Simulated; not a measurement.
## Al: geometry relaxation

- system: Al (P6₃/mmc, 2 atoms in the cell)
- method: DFT, PBEsol, PAW with the program's default frozen-core files, scalar-relativistic, no spin polarisation

The structure was built on a prototype by a generator; it need not be a known phase. It belongs to a series of runs on one base structure; here: bulk cell relaxed. Figures and captions count atoms from 1; the log counts them from 0 in places.

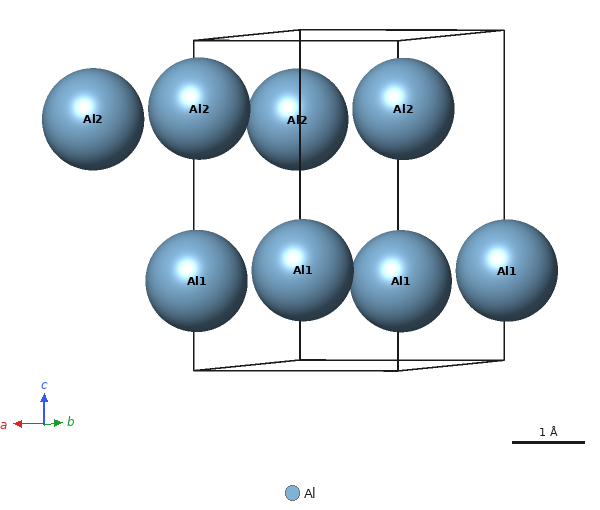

**Figure 1.** The starting structure (spheres-only view of the cell of the calculation, repeated 2 × 2 × 1, seen at an oblique angle; atoms are numbered from 1 in the order of the input). An atom can appear more than once, as a periodic image.

## Input
```yaml
crystal:
  lattice:
    - [2.8463880775, 0.0, 0.0]
    - [-1.4231940388, 2.4650443841, 0.0]
    - [0.0, 0.0, 4.6111486856]
  atoms:
    - { symbol: Al, position: [0.3333333333, 0.6666666667, 0.25] }
    - { symbol: Al, position: [0.6666666667, 0.3333333333, 0.75] }
kpoints:
  mp_grid: { grid: [17, 17, 10] }
scf:
  occupations: { method: fermi_dirac, width: 0.1 }
hamiltonian:
  xc: pbesol
  pseudopotentials: { kind: paw }
output:
  forces: true
  stress: true
relax:
  f_tol: 0.005
  max_steps: 40
  cell: {}
```

Launch command:
```bash
dft run input.yaml --threads 2 --pin off --max-ram 4096MiB --backend cpu --events-out ev --progress --plain --runs-dir out
```

## What the program printed
```
Engine: dft, aarch64-unknown-linux-gnu
Pseudopotentials: kind: paw
Pseudopotential: Al, paw, valence charge 3, recommended cutoff 420 eV (normal), Al.paw
Functional definition: PBEsol
  exchange = pbesol_x
  correlation = pbesol_c
Crystal: 2 atoms, lattice volume = 32.354 Å³
Basis set: ecut = 420 eV, 615 PW (Γ), exchange–correlation on 40×40×64 points (8 copies of the dense FFT grid, shifted against one another)
Bands: 7, of which v1, the nominal top of the filled ones, is band 3 counted from 1 (2 counted from 0)
Symmetry: 24 space group operations
Space group: P63/mmc (ITA 194), of the structure as read, at distance tolerance 3.2e-5 Å
k-points: 198 of 2890
Non-local potential: Al, projectors of the file, l = 0: 2, l = 1: 2, l = 2: 1
PAW form: soft (Blöchl's): semilocal exchange-correlation on the pseudo side does not see the compensation charge
PAW frozen core: Al, regenerated for the run's functional, and the local potential with it (the file was generated under x = pbe(κ = 0.804, μ = 0.2195149727645171), c = pbe(β = 0.06672455060314922))
PAW one-centre angular grid: Al, 110 points (default); XC on 64 Gauss nodes
Initial density: superposition of atomic densities (neutral atoms: chi_scale 0, normalization atom), corrected by the library's trained network
Initial wavefunctions: pseudopotential atomic-orbital guess
Functional: x = pbesol(κ = 0.804, μ = 0.12345679012345678), c = pbesol(β = 0.046)
SCF iter   1: F=—  HF=-1049.043790 eV  |F-HF|=—  |Δ(HF+E_count)|=         —  Δρ=2.05e-3  dr2=1.60e-3  ethr=1.77e-3  ⟨swp⟩=5.3  Hψ=11449  notcnv=0
preconditioner: auto → none  [metal: Δε(μ)=0.062 eV  Ē_g=9.066 eV  σ=0.100 eV  W_gap=0.15  n_scr=2 (ndim 8)  ℏωp=16.0 eV  f_vac=0.000  D(μ)=0.80/eV (n_scr^D=2)  sad-step TF]
SCF iter   2: F=—  HF=-1049.043550 eV  |F-HF|=—  |Δ(HF+E_count)|=   2.40e-4  Δρ=1.25e-3  dr2=6.15e-4  ethr=2.67e-5  ⟨swp⟩=1.0  Hψ=2981  notcnv=0
SCF iter   3: F=—  HF=-1049.043351 eV  |F-HF|=—  |Δ(HF+E_count)|=   1.99e-4  Δρ=4.70e-5  dr2=4.20e-7  ethr=1.02e-5  ⟨swp⟩=1.9  Hψ=1834  notcnv=0
SCF iter   4: F=—  HF=-1049.043355 eV  |F-HF|=—  |Δ(HF+E_count)|=   3.93e-6  Δρ=7.16e-6  dr2=1.28e-8  ethr=7.00e-9  ⟨swp⟩=2.1  Hψ=2000  notcnv=0
iter 5 did not close the SCF: its close was put off for the readings that it lacked (scf_convergence_deferred on its scf_iter line)
SCF iter   5: F=-1049.043355 eV  HF=-1049.043355 eV  |F-HF|=4.84e-11  |Δ(HF+E_count)|=   1.82e-9  Δρ=1.03e-6  dr2=1.72e-10  ethr=2.14e-10  ⟨swp⟩=1.4  Hψ=1561  notcnv=0
SCF iter   6: F=-1049.043355 eV  HF=-1049.043355 eV  |F-HF|=6.82e-13  |Δ(HF+E_count)|=  3.80e-11  Δρ=1.86e-8  dr2=8.64e-14  ethr=2.86e-12  ⟨swp⟩=1.0  Hψ=3593  notcnv=0
SCF 1 converged in 6 iterations: F = -1049.043355 eV  dr2 = 8.64e-14
  greatest PAW one-centre occupation: 0.457 electrons in one spin orbital (limit 2), on the Al atom at site 1 (counted from 0), in its partial waves of l = 0
relax step   1: F+E_penalty+E_count = -1049.04335489 eV  Δ(F+E_penalty+E_count) = +0.000e0 eV  max|allowed force component| = 8.674e-18 eV/Å  Δτ_max = 0.0000 Å  P = +0.713 GPa  Ω = 32.354 Å³  (6 SCF iters, dr2 threshold 1.00e-7 eV, accepted)
Crystal: 2 atoms, lattice volume = 32.677 Å³
Basis set: ecut = 420 eV, 627 PW (Γ), exchange–correlation on 40×40×64 points (8 copies of the dense FFT grid, shifted against one another)
Initial density: handed on by an earlier stage of this run
Initial wavefunctions: those handed on with the density
iter 1 solved again at ethr=8.79e-7 eV; its pass at ethr=3.10e-3 eV (dr2=5.27e-5 eV) is discarded
SCF iter   1: F=—  HF=-1049.044143 eV  |F-HF|=—  |Δ(HF+E_count)|=         —  Δρ=3.82e-4  dr2=5.62e-5  ethr=8.79e-7  ⟨swp⟩=2.3  Hψ=12446  notcnv=0
preconditioner: auto → none  [metal: Δε(μ)=0.041 eV  Ē_g=9.011 eV  σ=0.100 eV  W_gap=0.10  n_scr=2 (ndim 8)  ℏωp=15.9 eV  f_vac=0.000  D(μ)=0.81/eV (n_scr^D=2)]
SCF iter   2: F=—  HF=-1049.044109 eV  |F-HF|=—  |Δ(HF+E_count)|=   3.36e-5  Δρ=1.61e-4  dr2=9.79e-6  ethr=8.79e-7  ⟨swp⟩=1.0  Hψ=1386  notcnv=0
SCF iter   3: F=-1049.044101 eV  HF=-1049.044101 eV  |F-HF|=2.09e-8  |Δ(HF+E_count)|=   8.39e-6  Δρ=6.88e-6  dr2=1.44e-8  ethr=3.33e-9  ⟨swp⟩=3.1  Hψ=4623  notcnv=0
SCF 2 converged in 3 iterations: F = -1049.044101 eV  dr2 = 1.44e-8
relax step   2: F+E_penalty+E_count = -1049.04410102 eV  Δ(F+E_penalty+E_count) = -7.461e-4 eV  max|allowed force component| = 8.095e-18 eV/Å  Δτ_max = 0.0000 Å  P = -0.093 GPa  Ω = 32.677 Å³  energy of the carried Pulay correction = -1.256e-4 eV  (3 SCF iters, dr2 threshold 2.00e-7 eV, accepted)
Crystal: 2 atoms, lattice volume = 32.655 Å³
iter 1 solved again at ethr=1.32e-7 eV; its pass at ethr=3.10e-3 eV (dr2=7.95e-6 eV) is discarded
SCF iter   1: F=—  HF=-1049.044203 eV  |F-HF|=—  |Δ(HF+E_count)|=         —  Δρ=1.39e-4  dr2=7.80e-6  ethr=1.32e-7  ⟨swp⟩=2.1  Hψ=12243  notcnv=0
preconditioner: auto → none  [metal: Δε(μ)=0.076 eV  Ē_g=9.017 eV  σ=0.100 eV  W_gap=0.19  n_scr=2 (ndim 8)  ℏωp=15.9 eV  f_vac=0.000  D(μ)=0.81/eV (n_scr^D=2)]
SCF iter   2: F=—  HF=-1049.044197 eV  |F-HF|=—  |Δ(HF+E_count)|=   5.94e-6  Δρ=5.44e-5  dr2=1.18e-6  ethr=1.30e-7  ⟨swp⟩=1.0  Hψ=1386  notcnv=0
SCF iter   3: F=-1049.044197 eV  HF=-1049.044197 eV  |F-HF|=2.93e-11  |Δ(HF+E_count)|=   4.00e-7  Δρ=2.01e-6  dr2=8.14e-10  ethr=1.60e-9  ⟨swp⟩=2.7  Hψ=4586  notcnv=0
SCF 3 converged in 3 iterations: F = -1049.044197 eV  dr2 = 8.14e-10
  greatest PAW one-centre occupation: 0.456 electrons in one spin orbital (limit 2), on the Al atom at site 1 (counted from 0), in its partial waves of l = 0
relax step   3: F+E_penalty+E_count = -1049.04419694 eV  Δ(F+E_penalty+E_count) = -9.592e-5 eV  max|allowed force component| = 2.313e-17 eV/Å  Δτ_max = 0.0000 Å  P = -0.044 GPa  Ω = 32.655 Å³  energy of the carried Pulay correction = -1.162e-4 eV  (3 SCF iters, dr2 threshold 9.63e-8 eV, accepted)
Crystal: 2 atoms, lattice volume = 32.635 Å³
iter 1 solved again at ethr=2.40e-7 eV; its pass at ethr=3.10e-3 eV (dr2=1.44e-5 eV) is discarded
SCF iter   1: F=—  HF=-1049.044258 eV  |F-HF|=—  |Δ(HF+E_count)|=         —  Δρ=1.87e-4  dr2=1.42e-5  ethr=2.40e-7  ⟨swp⟩=2.1  Hψ=12228  notcnv=0
preconditioner: auto → none  [metal: Δε(μ)=0.042 eV  Ē_g=9.022 eV  σ=0.100 eV  W_gap=0.11  n_scr=2 (ndim 8)  ℏωp=15.9 eV  f_vac=0.000  D(μ)=0.81/eV (n_scr^D=2)]
SCF iter   2: F=—  HF=-1049.044248 eV  |F-HF|=—  |Δ(HF+E_count)|=   1.02e-5  Δρ=7.28e-5  dr2=2.11e-6  ethr=2.37e-7  ⟨swp⟩=1.0  Hψ=1386  notcnv=0
SCF iter   3: F=-1049.044247 eV  HF=-1049.044247 eV  |F-HF|=8.69e-11  |Δ(HF+E_count)|=   7.30e-7  Δρ=2.65e-6  dr2=1.39e-9  ethr=4.44e-10  ⟨swp⟩=3.0  Hψ=4753  notcnv=0
SCF 4 converged in 3 iterations: F = -1049.044247 eV  dr2 = 1.39e-9
relax step   4: F+E_penalty+E_count = -1049.04424721 eV  Δ(F+E_penalty+E_count) = -5.027e-5 eV  max|allowed force component| = 2.371e-17 eV/Å  Δτ_max = 0.0000 Å  P = +0.004 GPa  Ω = 32.635 Å³  energy of the carried Pulay correction = -1.069e-4 eV  (3 SCF iters, dr2 threshold 2.66e-8 eV, accepted)
Initial wavefunctions: pseudopotential atomic-orbital guess (no wavefunctions were taken with the density)
iter 1 solved again at ethr=2.20e-9 eV; its pass at ethr=3.10e-3 eV (dr2=1.32e-7 eV) is discarded
SCF iter   1: F=—  HF=-1049.044377 eV  |F-HF|=—  |Δ(HF+E_count)|=         —  Δρ=1.17e-5  dr2=6.08e-9  ethr=2.20e-9  ⟨swp⟩=3.2  Hψ=15885  notcnv=0
SCF iter   2: F=—  HF=-1049.044371 eV  |F-HF|=—  |Δ(HF+E_count)|=   5.97e-6  Δρ=5.95e-6  dr2=1.27e-9  ethr=1.01e-10  ⟨swp⟩=2.0  Hψ=2059  notcnv=0
SCF iter   3: F=—  HF=-1049.044371 eV  |F-HF|=—  |Δ(HF+E_count)|=   1.13e-9  Δρ=1.61e-6  dr2=7.97e-11  ethr=2.12e-11  ⟨swp⟩=1.0  Hψ=1386  notcnv=0
SCF iter   4: F=-1049.044371 eV  HF=-1049.044371 eV  |F-HF|=9.09e-13  |Δ(HF+E_count)|=  8.50e-11  Δρ=1.04e-7  dr2=3.43e-12  ethr=1.00e-12  ⟨swp⟩=4.6  Hψ=4120  notcnv=0
SCF 5 converged in 4 iterations: F = -1049.044371 eV  dr2 = 3.43e-12
relax step   5: F+E_penalty+E_count = -1049.04437132 eV  Δ(F+E_penalty+E_count) = -1.241e-4 eV  max|allowed force component| = 2.429e-17 eV/Å  Δτ_max = 0.0000 Å  P = +0.011 GPa  Ω = 32.635 Å³  stress off target by 2.24e-2 GPa  SCF on the basis re-selected at this cell (its energy is not comparable with the rows above)  (4 SCF iters)
```

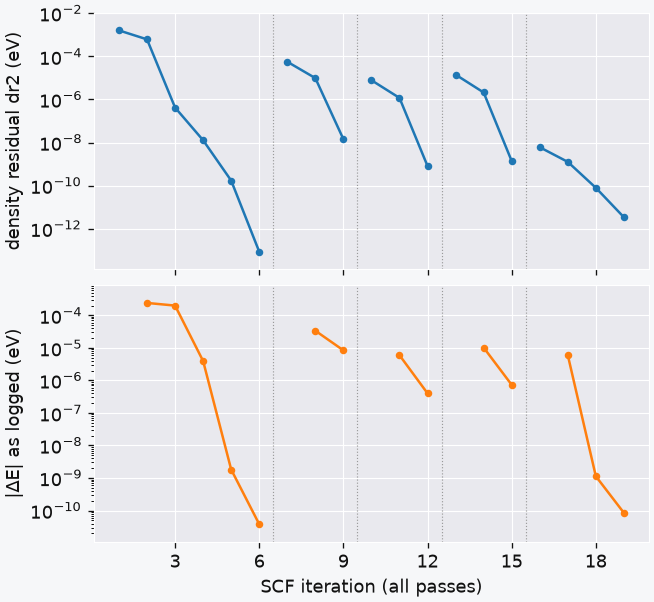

**Figure 2.** Convergence of the self-consistent field: density residual dr2 and size of the energy change against the SCF iteration. The dotted lines part the SCF passes of the relaxation: geometry steps, rejected trials and re-solves on a re-selected basis. The 5 passes take 3 to 6 iterations each, 19 in all.

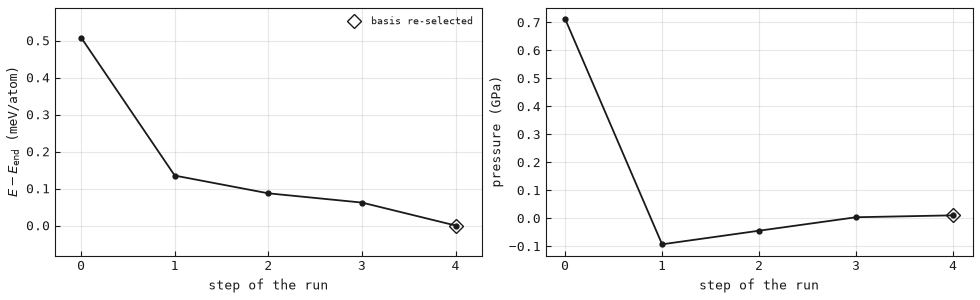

**Figure 3.** Progress of the relaxation, step by step (the first geometry is step 0 here and step 1 in the log).

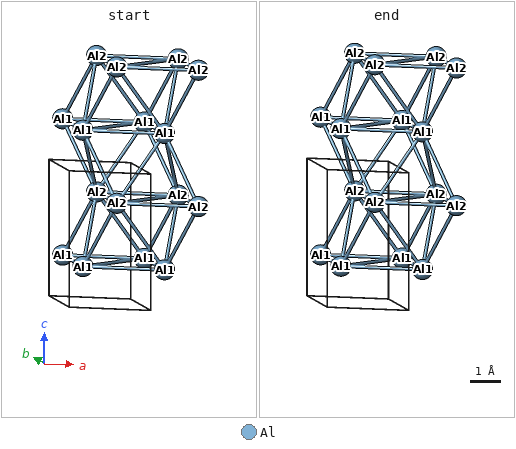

**Figure 4.** Before (left) and after (right) the relaxation, at one scale (ball-and-stick view of the cell of the calculation, repeated 2 × 2 × 2, seen slightly off an axis). The atoms keep their places relative to the cell (all moves are under 0.005 Å). The drawn cell changes as follows: a = b 2.846 → 2.845 Å (0.0 %), c 4.611 → 4.654 Å (+0.9 %); the volume changes by +0.9 %. Among the contacts that change: Al1–Al2 2.831 → 2.849 Å. The space group stays P6_3/mmc (No. 194). After 3 geometry steps the energy has fallen by 0.4 meV per atom. All forces vanish by symmetry, so only the cell relaxes. Pressure: 0.71 GPa at the start and 0.01 GPa at the end. A last SCF at the same geometry on a re-selected plane-wave basis shifts the energy by −0.1 meV per atom. (Atoms are counted from 1 in the order of the input.)

```
basis re-selected at this cell: Δ(F+E_penalty+E_count) = -1.241e-4 eV, ΔP = +0.007 GPa vs the last step (what re-selecting the basis moved, of the pressure what is left beyond the Pulay correction that the steps carried, after the strain that the cell walked since its last selection, with what the two solves' SCF thresholds leave and, on support functions, any second-order correction that the steps lacked; it is no measure of the basis error at this ecutwfc). This SCF's stress stands 2.24e-2 GPa from its target on what of the cell is left free (relax.cell.stress_tol is 5.00e-2 GPa) and its largest allowed force component is 2.43e-17 eV/Å (relax.f_tol is 5.00e-3 eV/Å): within both
SCF converged after 4 iterations
Free energy (F): -1049.044371 eV
Harris-Foulkes:  -1049.044371 eV  (|F-HF|=9.09e-13)
Internal energy: -1049.017377 eV  (E = F + TS)
E sigma→0 (E₀):  -1049.030874 eV
Entropy (-TS):   -0.026995 eV (-13.497 meV/atom)
Fermi energy:    8.001570 eV
--- Per-component energies (eV) ---
  E_band       = 21.361841
  E_kinetic    = 45.935942
  E_local      = 19.857050  (includes V_loc(G=0)·N_el)
  E_nonlocal   = 20.905755
  E_hartree    = 0.196577
  E_xc         = -78.943429
  E_vxc        = -58.479570  (∫ρ·V_xc dr)
  E_paw        = -909.436614  (= ΣΔE_a)
  E_vpaw       = -7.250487  (= ΣTr[D̂ρ^β])
  E_aug_tail   = -0.000005  (compensation charges beyond the density's cutoff)
  E_ewald      = -147.570931
  E_core_change = 0.038278  (= ΣΔE_core)
  E_smearing   = -0.026995  (= −TS)
  E_closure    = 0.000000  (closes the sum)
  Σ components = -1049.044371   (vs F -1049.044371, Δ=0.00e0)
--- Forces (eV/Å), atoms counted from 1 ---
  atom   1  Al    -0.00000000    -0.00000000    -0.00000000
  atom   2  Al     0.00000000     0.00000000     0.00000000
  max |Σ_I F_I| component: 2.31e-18 eV/Å
--- Stress (GPa, compression-positive) ---
        0.004653      -0.000000      -0.000000
        0.000000       0.004653       0.000000
       -0.000000       0.000000       0.022417
  P = ⅓ Tr σ = 0.0106 GPa (0.106 kbar)
--- Relaxed structure (4 steps of the walk, 4 accepted, 1 SCFs on fresh bases) ---
  F+E_penalty+E_count = -1049.04437132 eV   max|allowed force component| = 2.429e-17 eV/Å   (the final SCF, on the basis selected at the relaxed cell)
  cell:  # Å, volume = 32.6346 Å³
    - [2.845499365302799, 2.8858607666207593e-11, 0.0]
    - [-1.4227496826763917, 2.464274736790291, 0.0]
    - [0.0, 0.0, 4.654044634058774]
  atoms:
    - { symbol: Al, position: [0.3333333333333334, 0.6666666666666669, 0.25000000000000006] }
    - { symbol: Al, position: [0.6666666666666667, 0.33333333333333337, 0.7500000000000001] }
```

## Trajectory as extended XYZ (Å, eV, eV/Å), 5 frames, from step=1 to step=5
```
2
Lattice="2.8464 0.0000 0.0000 -1.4232 2.4650 0.0000 0.0000 0.0000 4.6111" Properties=species:S:1:pos:R:3:forces:R:3 step=1 energy=-1049.04336 pressure_GPa=0.71
Al    0.0000    1.6434    1.1528    0.0000   0.0000   0.0000
Al    1.4232    0.8217    3.4584    0.0000   0.0000   0.0000
2
Lattice="2.8519 0.0000 0.0000 -1.4259 2.4698 0.0000 0.0000 0.0000 4.6393" Properties=species:S:1:pos:R:3:forces:R:3 step=2 energy=-1049.04410 pressure_GPa=-0.09
Al    0.0000    1.6465    1.1598    0.0000   0.0000   0.0000
Al    1.4259    0.8233    3.4795    0.0000   0.0000   0.0000
2
Lattice="2.8490 0.0000 0.0000 -1.4245 2.4673 0.0000 0.0000 0.0000 4.6455" Properties=species:S:1:pos:R:3:forces:R:3 step=3 energy=-1049.04420 pressure_GPa=-0.04
Al    0.0000    1.6449    1.1614    0.0000   0.0000   0.0000
Al    1.4245    0.8224    3.4841    0.0000   0.0000   0.0000
2
Lattice="2.8455 0.0000 0.0000 -1.4227 2.4643 0.0000 0.0000 0.0000 4.6540" Properties=species:S:1:pos:R:3:forces:R:3 step=4 energy=-1049.04425 pressure_GPa=0.00
Al    0.0000    1.6428    1.1635    0.0000   0.0000   0.0000
Al    1.4227    0.8214    3.4905    0.0000   0.0000   0.0000
2
Lattice="2.8455 0.0000 0.0000 -1.4227 2.4643 0.0000 0.0000 0.0000 4.6540" Properties=species:S:1:pos:R:3:forces:R:3 step=5 energy=-1049.04437 pressure_GPa=0.01
Al    0.0000    1.6428    1.1635    0.0000   0.0000   0.0000
Al    1.4227    0.8214    3.4905    0.0000   0.0000   0.0000
```

## Summary

- outcome: converged
- space group (tolerance 0.01 Å): P6₃/mmc (194)
- electrons treated: 6
- free energy: −1049.0444 eV
- Fermi energy: 8.002 eV
- pressure: 0.01 GPa
- final volume: 32.63 Å³
- largest force (length of the vector) at the end: under 0.001 eV/Å
- final cell: a = 2.845 Å, b = 2.845 Å, c = 4.654 Å, α = 90.00°, β = 90.00°, γ = 120.00°
- hardware: 2 threads of Arm Neoverse V1, 24 GiB of memory available, shared host
- wall time: 6 s (CPU time 12 s)
- peak memory: 0.33 GiB
